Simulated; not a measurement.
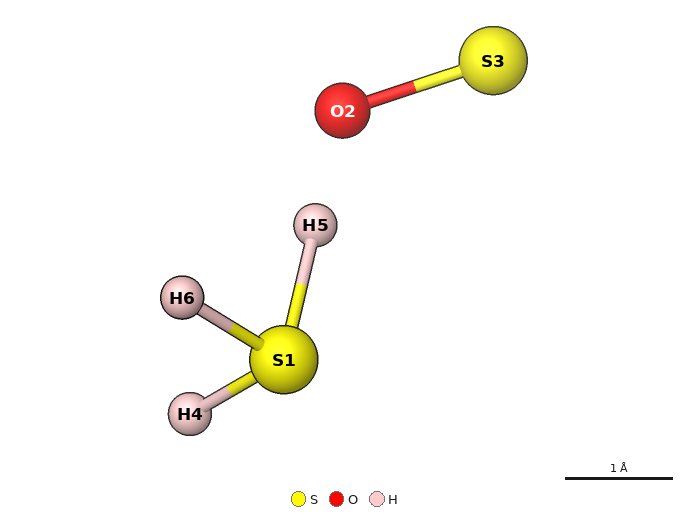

The atoms are numbered. The species has charge +1 and is a spin singlet. Computed geometry: PBE0-D4/def2-TZVP optimisation. No frequency run is at hand to confirm it as a minimum.

How are the neighbours of atom 1 arranged?

Answer. S1 has 3 neighbours (H4 at 1.35, H5 at 1.55, H6 at 1.35 Å); the arrangement is trigonal pyramidal.

Time and hardware: the PBE0-D4/def2-TZVP run behind this (6 atoms in its input) took 90 s of wall time on 2 threads of Arm Neoverse V2. The host was shared with other jobs. The program was a development build.
